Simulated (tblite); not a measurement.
Molecular dynamics of C$_{5}$H$_{10}$O

- system: C$_{5}$H$_{10}$O (2-methyl-3-buten-1-ol), SMILES C=C[C@H](C)CO
- method: GFN2-xTB Langevin dynamics, gas phase (tblite 0.8.0)

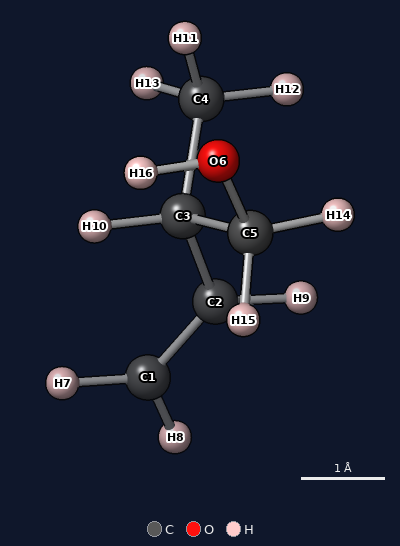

The starting structure (ball-and-stick view, seen at an oblique angle; atoms are numbered from 1 in the order of the input). Bond lengths as drawn: C–C 1.32 to 1.54 Å, C–H 1.08 to 1.10 Å, C–O 1.41 Å and H–O 0.96 Å.

## Key numbers

```tsv
quantity	value
outcome	finished
mean temperature over the second half	431 K
trajectory	25 frames kept, 8100 fs
hardware	1 CPU thread, shared host
wall time	24 s
peak memory	0.42 GiB
```

## Input
```
{"job": {"dt": 1.5, "steps": 5000, "equilibration": 400, "friction": 0.005, "h_mass": 4.0, "temperature": 400, "xc": "GFN2-xTB", "basis": "xTB", "kind": "md"}, "charge": 0, "multiplicity": 1}
C     -2.254688    -0.600803     0.552678
C     -1.250444    -0.347311    -0.264741
C      0.088842     0.165970     0.166167
C      0.399487     1.501579    -0.511401
C      1.176827    -0.866761    -0.179417
O      2.450518    -0.497620     0.287752
H     -2.172899    -0.450721     1.617162
H     -3.203446    -0.965334     0.197420
H     -1.358601    -0.505634    -1.329815
H      0.085877     0.308884     1.254119
H      1.411144     1.815774    -0.265407
H      0.324110     1.401901    -1.591937
H     -0.299402     2.267149    -0.182907
H      1.277670    -0.954003    -1.263628
H      0.886860    -1.848892     0.223840
H      2.407750    -0.388404     1.244474
```

The first line tells a small driver script what to run in tblite; the rest is the geometry in Å.

Launched with:
```bash
OMP_NUM_THREADS=1 python <driver script> task.json out
```

## Log
```
t/fs     T/K   E - E0/eV
     0.0    262.7    -0.0000
   337.5    463.7     0.6221
   675.0    434.1     0.8684
  1012.5    625.8     0.5003
  1350.0    381.4     0.9597
  1687.5    338.1     0.6251
  2025.0    453.8     0.5141
  2362.5    493.2     0.6592
  2700.0    418.0     0.7749
  3037.5    290.5     0.9235
  3375.0    446.6     0.8138
  3712.5    314.1     0.8497
  4050.0    472.5     0.9473
  4387.5    472.3     0.8662
  4725.0    561.5     0.7699
  5062.5    435.5     0.8324
  5400.0    362.4     0.7152
  5737.5    267.7     0.7285
  6075.0    527.7     0.5968
  6412.5    460.2     0.6992
  6750.0    376.5     0.6487
  7087.5    417.9     0.9990
  7425.0    353.2     0.8779
  7762.5    505.4     0.9574
  8100.0    396.7     0.9724
```

## Trajectory as extended XYZ (Å, eV, eV/Å), 14 of the 25 frames kept, from step=0 to step=5400
```
16
Properties=species:S:1:pos:R:3:forces:R:3 step=0 time_fs=0.0 energy=-539.60774 temperature=262.7
C    -2.2547   -0.6008    0.5527   -0.0010   0.0010   0.0000
C    -1.2504   -0.3473   -0.2647   -0.0010  -0.0010   0.0000
C     0.0888    0.1660    0.1662   -0.0020   0.0000   0.0010
C     0.3995    1.5016   -0.5114   -0.0010  -0.0010   0.0020
C     1.1768   -0.8668   -0.1794    0.0000   0.0010   0.0000
O     2.4505   -0.4976    0.2878    0.0000  -0.0010   0.0010
H    -2.1729   -0.4507    1.6172    0.0000   0.0040  -0.0010
H    -3.2034   -0.9653    0.1974    0.0010  -0.0030  -0.0010
H    -1.3586   -0.5056   -1.3298    0.0000   0.0030  -0.0010
H     0.0859    0.3089    1.2541    0.0010   0.0000   0.0000
H     1.4111    1.8158   -0.2654    0.0000  -0.0020  -0.0010
H     0.3241    1.4019   -1.5919    0.0000   0.0010   0.0010
H    -0.2994    2.2671   -0.1829   -0.0010   0.0000   0.0010
H     1.2777   -0.9540   -1.2636    0.0010  -0.0020   0.0000
H     0.8869   -1.8489    0.2238    0.0010  -0.0010  -0.0010
H     2.4077   -0.3884    1.2445    0.0020   0.0010  -0.0020
16
Properties=species:S:1:pos:R:3:forces:R:3 step=450 time_fs=675.0 energy=-538.73929 temperature=434.1
C    -2.2605   -0.2918    1.4916    1.7200   2.3980  -1.2680
C    -1.6472    0.6651    0.7463   -0.0800  -1.4980   0.8250
C    -0.4408    1.4924    1.2649    0.8810  -1.8900   0.7290
C    -0.3436    2.8844    0.7093   -0.6520  -1.6410  -2.5430
C     0.9439    0.7515    1.0809    0.0500  -1.6130  -0.0570
O     2.0797    1.3850    1.6688   -1.2840   1.2470  -0.6980
H    -1.8775   -0.4536    2.4410    0.4240  -0.2200   1.7370
H    -3.1021   -0.8681    1.2659   -0.7660  -0.4600  -0.8150
H    -1.9738    0.6774   -0.2983    0.4040   0.8000   0.3660
H    -0.3741    1.4810    2.3727   -1.1170   0.4320  -0.2500
H     0.4370    3.4041    1.1824    0.8450   0.8410   0.1450
H    -0.2280    2.7381   -0.4334    0.2020   0.7050   1.6370
H    -1.2788    3.3445    0.8639   -0.9140   0.9150   0.1670
H     1.1817    0.5415   -0.0013   -0.3340   0.0600   0.7670
H     0.8403   -0.2420    1.6686    0.2990   1.2290  -1.1470
H     2.0308    2.3418    1.3810    0.3240  -1.3040   0.4050
16
Properties=species:S:1:pos:R:3:forces:R:3 step=900 time_fs=1350.0 energy=-538.64802 temperature=381.4
C    -1.2994    0.0619    1.5489    0.5090   2.3430  -1.8880
C    -0.7771    1.1707    0.9334   -1.4990  -0.1990   1.2340
C     0.6936    1.7176    1.1479   -2.1770  -1.5530  -1.0150
C     0.4848    3.0826    1.7725   -0.7440   0.4240  -1.4550
C     1.5190    1.6523   -0.2069    0.7550   0.3730   1.1640
O     2.8834    1.9244    0.1878   -0.5040  -0.1470   0.7540
H    -0.6386   -0.7006    1.8389    0.5380  -0.6830   0.7220
H    -2.3690   -0.1667    1.5914    0.6140   0.2260  -0.2530
H    -1.5758    1.9164    0.5369    1.7080  -1.0620   0.5120
H     1.1444    1.0459    1.9164    0.0590   0.3580  -0.8110
H     1.4399    3.4423    2.0038    1.3250   0.7810   0.5050
H     0.0438    3.7808    0.9928    0.2120  -0.7360   1.1310
H    -0.1158    3.0175    2.6836   -0.0210   0.0850  -0.4300
H     1.3107    2.4440   -0.9496   -0.6890  -0.3600   0.3240
H     1.3432    0.6425   -0.6312    0.3990   0.4650   0.0840
H     3.6141    1.6449   -0.3660   -0.4860  -0.3170  -0.5780
16
Properties=species:S:1:pos:R:3:forces:R:3 step=1350 time_fs=2025.0 energy=-539.09362 temperature=453.8
C    -1.1903    0.7304    2.8732   -0.1710  -1.2510   1.0840
C    -0.6915    1.8512    2.3958    0.9800   0.0700   0.5100
C     0.7583    2.2759    2.5993   -0.5190   1.3980  -1.7350
C     0.7268    3.5142    3.5012   -1.4580  -0.2600   1.0110
C     1.3889    2.7478    1.2343    0.4640   1.1180   1.4970
O     2.8059    2.8560    1.4250   -0.7540   1.8860   1.4170
H    -0.6168   -0.0423    3.4696   -0.3180   1.1610  -0.9880
H    -2.2464    0.4505    2.8486    0.3590   0.3590  -0.3150
H    -1.2857    2.6365    1.9408   -0.0880  -0.3720  -0.1090
H     1.4075    1.5113    3.0067   -0.1380  -0.2290   0.1460
H     1.6676    3.8940    3.8385    0.6490   0.0780  -0.1070
H     0.0989    4.3620    3.1584    0.5170  -0.6050  -0.3630
H     0.1978    3.1546    4.3871    0.1120   0.2070   0.3800
H     0.9242    3.7498    0.9304    0.5850  -1.1140   0.2500
H     1.2656    2.0385    0.4673   -0.2470  -0.8560  -0.9380
H     2.9086    3.5454    2.1865    0.0290  -1.5890  -1.7410
16
Properties=species:S:1:pos:R:3:forces:R:3 step=1575 time_fs=2362.5 energy=-538.94857 temperature=493.2
C    -1.0537   -0.3588    2.7082   -1.1080  -0.7130  -0.2780
C    -0.8159    0.9023    2.3739    0.9600  -0.4510   0.5020
C     0.4514    1.6410    2.7988    2.0350  -1.7430  -1.5100
C     0.2886    2.4456    4.0986   -0.2530   0.2520  -0.4100
C     0.9223    2.4274    1.4696   -1.3660   0.2100   0.2070
O     2.2736    2.7488    1.4007    0.2080   0.6790   1.2590
H    -0.3976   -0.9884    3.3099   -0.0410   0.5910  -0.1210
H    -1.9823   -0.9318    2.4180    1.0380   0.9650   0.1250
H    -1.4282    1.4795    1.6957   -0.3070  -0.1480   0.2600
H     1.3277    0.8796    2.9550   -1.4630   0.9070  -0.1770
H     0.7170    3.4416    3.9205   -0.2440  -0.1570   0.3870
H    -0.8001    2.5127    4.2406    0.4460   0.3350   0.3400
H     0.7537    2.0075    5.0173   -0.3770   0.1930  -1.0830
H     0.2629    3.3542    1.4158    0.6220  -0.6060  -0.0510
H     0.7564    1.8547    0.5026   -0.1030   0.2290   1.3590
H     2.4898    3.2914    2.1996   -0.0480  -0.5440  -0.8090
16
Properties=species:S:1:pos:R:3:forces:R:3 step=2025 time_fs=3037.5 energy=-538.68419 temperature=290.5
C    -0.4823    0.0207    1.6397   -1.9420   0.4340   0.2310
C    -0.3869    0.8162    2.6913    0.2040   0.5600   0.3160
C     0.9603    1.2838    3.2377   -0.0630  -0.2100  -0.1030
C     1.0997    0.8563    4.7532   -0.7950   0.0000  -0.3890
C     0.9786    2.8577    3.2031   -2.7760  -0.5830  -0.9570
O     2.1263    3.4621    3.5512    2.7360  -0.6800   1.3940
H     0.3366   -0.3029    1.0915    1.4330  -0.5060  -0.5150
H    -1.4273   -0.3095    1.1738    0.4060   0.3570   0.6460
H    -1.2678    1.2591    3.2195    0.8040  -0.6740  -0.5270
H     1.8004    0.9344    2.5628   -0.7930   0.0260   0.9230
H     2.1058    1.1185    5.0652   -0.0980   0.3670   0.4000
H     0.2676    1.4336    5.2819    1.3790  -0.8210  -0.3010
H     1.0138   -0.2314    5.0505   -0.2500   1.1050  -0.9810
H     0.2643    3.1387    4.0459   -0.4130   0.0850  -1.4110
H     0.6755    3.2405    2.0946    0.3940  -0.7060   2.5390
H     2.4605    2.9180    4.3410   -0.2260   1.2470  -1.2640
16
Properties=species:S:1:pos:R:3:forces:R:3 step=2475 time_fs=3712.5 energy=-538.75808 temperature=314.1
C     0.0391    1.0152    0.1830    0.6750  -0.6820   1.6480
C     0.2970    1.7424    1.2903   -1.1130  -0.8220  -2.1010
C     1.3491    1.2312    2.2195   -0.7160  -1.4750   0.2090
C     0.9089    0.1242    3.1856    1.5460  -1.5900   0.8260
C     1.9485    2.4310    2.8569    1.1290   0.2680   0.5800
O     3.2482    2.2785    3.4240   -0.2570  -0.1840  -0.2870
H     0.4643    0.0014    0.2663    0.0540   0.5210  -0.6350
H    -0.5328    1.1517   -0.7133   -0.3420   0.5670   0.3610
H    -0.2098    2.6877    1.4854    0.4140  -0.1870  -0.0330
H     2.1340    0.7261    1.6403   -0.0120   0.2670  -0.2160
H     1.8439   -0.0523    3.8492   -1.6650   0.3050  -0.4180
H    -0.0121    0.1649    3.7719    0.4090   0.8430  -0.0490
H     0.8221   -0.8550    2.6756   -0.0080   0.5460  -0.1940
H     1.2969    2.8505    3.6068   -0.4490   0.3300   0.3280
H     2.0334    3.0707    1.9937    0.5240   1.0450   0.1170
H     3.2925    1.4611    3.9443   -0.1900   0.2490  -0.1370
16
Properties=species:S:1:pos:R:3:forces:R:3 step=2925 time_fs=4387.5 energy=-538.74156 temperature=472.3
C     0.6138    3.0082    0.8633   -1.3330   0.9030  -3.3320
C     1.0395    2.9923    2.0510    1.6890   1.6700   4.7150
C     0.8864    2.0417    3.1771   -0.7490  -1.0940   0.3980
C    -0.4375    2.4022    3.9668   -0.0480   0.0260  -1.7110
C     2.0974    2.0790    4.1357    0.2280  -0.7700   0.6080
O     2.2459    0.8927    4.9364    0.2550   0.3880  -0.7750
H    -0.0437    2.2582    0.5662   -0.6480  -1.5070  -0.8170
H     0.6878    3.8060    0.1216    0.3270  -0.1160   0.5710
H     1.4892    3.7988    2.5960    0.7940   1.2770  -0.9510
H     0.8906    1.0723    2.6701   -0.5850  -0.5470   0.6850
H    -0.7200    1.6325    4.6722    0.0080  -0.1040   0.0210
H    -0.3571    3.3668    4.4948    0.1780  -0.4760  -0.3370
H    -1.2506    2.5106    3.1816    0.7740  -0.1820   1.0700
H     1.9509    2.9068    4.8716    0.5000  -0.0400  -0.7610
H     3.0741    2.0642    3.5889   -0.8170   0.6300   0.3620
H     1.4093    0.6624    5.3227   -0.5730  -0.0600   0.2550
16
Properties=species:S:1:pos:R:3:forces:R:3 step=3375 time_fs=5062.5 energy=-538.77536 temperature=435.5
C    -0.5390    4.0435    3.5006   -0.4890  -0.3400  -2.7870
C    -0.7198    3.0032    2.6529   -0.8990   1.3210   0.8390
C    -0.6016    1.5225    3.0051   -0.2020   1.5340   0.0560
C    -1.9827    0.9214    2.7244   -0.4200  -1.1010   0.3660
C     0.0126    1.2363    4.4506    0.7690   0.4450  -2.5460
O     0.2689   -0.1314    4.4954    0.0070  -1.1110   0.1840
H     0.0565    3.9191    4.3487    0.2300   0.0530   1.2060
H    -0.8050    5.0791    3.1704    0.4200  -1.1220   0.4360
H    -1.2308    3.2158    1.6739    0.5450  -0.3640   1.0020
H     0.0016    1.1261    2.1648    0.4400  -0.2840   0.9130
H    -2.2468    1.1302    1.7050    0.3980  -0.5450  -0.9040
H    -1.9934   -0.1906    2.9369   -0.1090   1.1710  -0.4200
H    -2.8587    1.3678    3.1748    0.2350   0.1840   1.2050
H    -0.5273    1.5653    5.3205   -0.9140   0.2040   0.0490
H     0.9951    1.7971    4.4847   -0.6370  -0.7890  -0.0630
H    -0.4763   -0.6515    4.1073    0.6250   0.7450   0.4650
16
Properties=species:S:1:pos:R:3:forces:R:3 step=3825 time_fs=5737.5 energy=-538.87928 temperature=267.7
C    -1.8767    2.8684    4.3501   -0.7000   0.8020   0.5540
C    -0.9684    1.9393    4.1998    0.5310  -0.0250  -0.8880
C    -1.1244    0.4801    4.0072   -2.0440  -0.0600   0.2360
C    -2.5632    0.1075    3.4607    1.3580   0.6010   1.6910
C    -0.9703   -0.1091    5.4685   -0.6670  -0.5120  -1.6940
O    -0.4808   -1.3968    5.3733    0.8280  -1.3820  -0.0600
H    -2.9589    2.8224    4.4930    0.5570  -0.5990  -0.2770
H    -1.5262    3.8664    4.4744    0.1500   0.6430   0.0130
H     0.0792    2.2073    4.0885   -0.1210   0.3980   0.2460
H    -0.3544    0.1805    3.2536   -0.3800  -0.3760   1.0180
H    -2.7172    0.4716    2.4692   -0.0710   0.1400  -0.4470
H    -2.6170   -0.9633    3.5153   -0.4590  -0.4050  -0.1720
H    -3.2606    0.5799    4.1742    0.0820  -0.4620  -0.5980
H    -1.8544   -0.1965    6.1250   -0.3480   0.6950  -0.7330
H    -0.2732    0.5035    5.9562    1.2500   0.7740   0.9610
H    -0.6933   -1.7131    4.4880    0.0360  -0.2320   0.1500
16
Properties=species:S:1:pos:R:3:forces:R:3 step=4050 time_fs=6075.0 energy=-539.01092 temperature=527.7
C    -1.6160    3.3903    4.7976   -1.3830   1.3030  -0.3640
C    -0.7109    2.4646    4.6481   -0.0170  -2.0510   0.0800
C    -1.0471    1.0207    4.2323   -0.3470  -0.7640  -1.0360
C    -2.3699    0.9294    3.4488    0.2180  -0.2390  -1.8610
C    -1.2112    0.0022    5.3837    1.4990  -1.1370   1.3970
O    -1.3763   -1.4078    4.9612   -0.1580   2.5600   0.2390
H    -2.6435    3.2555    4.4407    0.4430  -0.0080   0.4140
H    -1.4194    4.4087    5.1563    0.1430  -0.6390  -0.2020
H     0.2894    2.6615    4.9510    0.6500  -0.1350   0.1310
H    -0.3211    0.5136    3.5342    0.0460   1.0560   0.6940
H    -2.4895    1.6717    2.6324    0.3840  -0.1250   0.6210
H    -2.4393   -0.0360    2.9055    0.2580   0.3140   0.2960
H    -3.2426    0.9696    4.0408   -0.7940   0.2940   0.9260
H    -2.0274    0.3041    6.0580   -0.1010  -0.1640  -0.3120
H    -0.2882   -0.0426    6.0681   -0.9520   0.1460  -1.0640
H    -2.1678   -1.3602    4.4099    0.1100  -0.4110   0.0420
16
Properties=species:S:1:pos:R:3:forces:R:3 step=4500 time_fs=6750.0 energy=-538.95904 temperature=376.5
C    -2.7531    3.4984    7.1335    0.5580   0.5600  -0.1710
C    -1.8072    3.3600    6.2323    1.8720   0.0150  -1.0480
C    -1.9971    2.8690    4.7981    0.4320   0.7910  -0.2020
C    -3.2676    3.5240    4.1764    1.8630   1.0000   0.0070
C    -1.8791    1.3523    4.9040   -2.1290  -0.7250  -1.7920
O    -1.4008    0.7439    3.7065    0.2060   0.3510   0.6980
H    -3.7880    3.4442    6.8724   -0.2030  -0.2340   0.1900
H    -2.4748    3.8488    8.1036   -0.2180  -0.0350   0.4150
H    -0.6864    3.5076    6.4139   -1.7400  -0.1700   0.3560
H    -1.0559    3.1554    4.1919   -1.3810  -0.0680   0.6680
H    -3.0042    4.6194    4.1467   -0.4660  -0.9390  -0.1450
H    -3.5077    3.2054    3.1763    0.1320  -0.2350  -0.2820
H    -4.1272    3.4243    4.7875   -0.6040  -0.3080   0.5180
H    -2.8389    0.8129    5.1306    0.3000   0.7330   0.1710
H    -1.2099    1.1543    5.6622    1.5720  -0.7230   1.5460
H    -1.9225    1.1890    3.0520   -0.1950  -0.0110  -0.9270
16
Properties=species:S:1:pos:R:3:forces:R:3 step=4950 time_fs=7425.0 energy=-538.72985 temperature=353.2
C    -2.9913    4.5658    6.1839   -0.0590   0.0290  -2.3680
C    -2.7482    5.0972    4.9640   -1.1850   0.6340   2.1570
C    -2.6478    4.3516    3.6826    0.6250  -0.0190  -0.3660
C    -3.9143    3.7496    3.1308   -1.1100   0.1160  -0.4900
C    -1.7314    3.1428    3.9419    1.7800   2.5180   2.0360
O    -1.1148    2.7034    2.7859    0.1310  -0.5820   0.3290
H    -3.1698    3.5216    6.1937    0.0340  -0.8290   0.4010
H    -3.1626    5.0548    7.1083    0.2000   0.6090   0.1690
H    -2.7181    6.1794    4.9463    0.2880   0.0580  -0.3480
H    -2.2235    5.0102    2.8950    0.1190  -0.3760   0.4910
H    -4.4726    4.4765    2.5288    0.5270  -0.4040  -0.7290
H    -3.6974    2.7631    2.6473   -0.5060   1.1820  -0.0040
H    -4.6422    3.6091    3.8964   -0.3070  -0.7070   1.0590
H    -2.3049    2.4514    4.5417    0.0360  -0.7760  -0.2610
H    -0.9502    3.5951    4.7111   -0.6100  -1.1870  -1.5420
H    -1.6966    2.0213    2.4562    0.0390  -0.2650  -0.5320
16
Properties=species:S:1:pos:R:3:forces:R:3 step=5400 time_fs=8100.0 energy=-538.63529 temperature=396.7
C    -2.5823    5.6319    6.9825    0.4960  -1.0610  -0.7130
C    -3.4157    5.7651    5.9796   -1.2660  -0.9900  -0.0840
C    -3.4814    4.8469    4.8013   -0.1960   0.8190  -0.7870
C    -4.8885    4.3139    4.4730    1.4790  -2.5640  -0.2250
C    -2.2998    3.9076    4.6189   -0.1470  -0.5550   2.2980
O    -2.1234    3.4503    3.3332   -3.4370   1.2820  -0.7860
H    -1.8905    4.7805    6.9878   -0.1710   0.7720   0.2280
H    -2.5280    6.3721    7.7077    0.1630   0.7280   1.3310
H    -4.2792    6.4366    5.9670    0.6810   0.2540   0.1460
H    -3.3123    5.5464    4.0116    0.1710   0.9210  -1.0250
H    -5.6519    4.5500    5.1544   -0.7680   0.9210   0.5180
H    -5.0390    4.5245    3.4449   -0.8660   0.6150  -0.6230
H    -4.8996    3.1962    4.4595    0.3410   0.4670   0.3150
H    -2.5285    3.0520    5.3182    0.7080   0.2390  -0.3030
H    -1.4029    4.4800    4.9528   -0.2940  -0.4710  -0.0130
H    -1.3032    3.0933    3.2230    3.1060  -1.3770  -0.2750
```

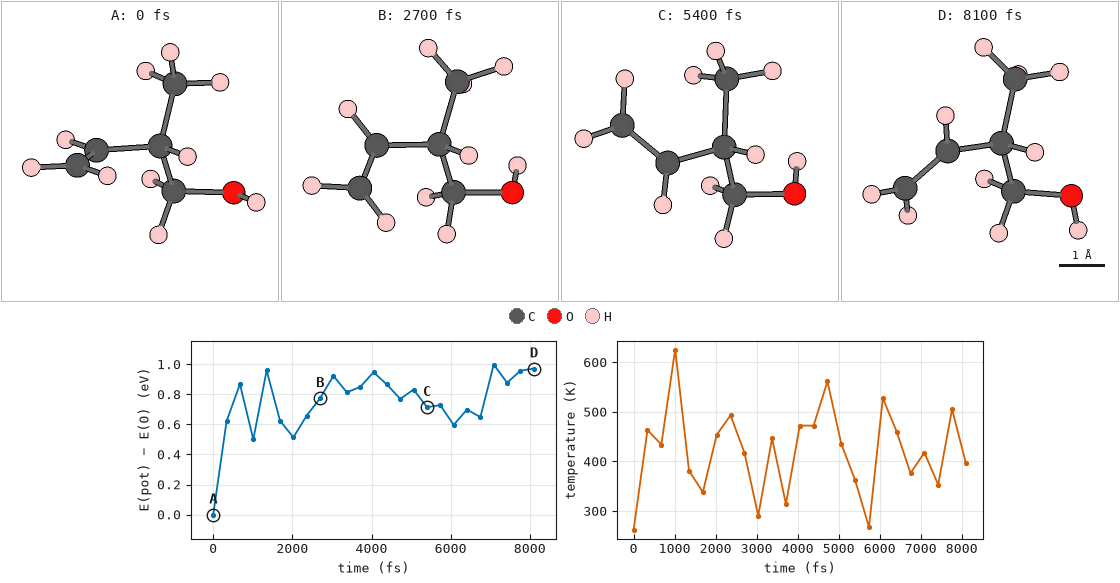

Frames of the molecular dynamics (ball-and-stick, seen at a tilt) above the curves, on which the letters mark them. The trajectory kept here has 25 frames over 8100 fs. The temperature starts at 263 K, ranges from 263 to 626 K and averages 431 K over the second half. The potential energy ends 0.972 eV above its first value. After an unweighted best fit of the last frame on the first, the root-mean-square displacement is 1.32 Å, and H7 has moved furthest (2.43 Å).

Hardware used: one thread of Arm Neoverse V1. The machine was shared with other jobs.
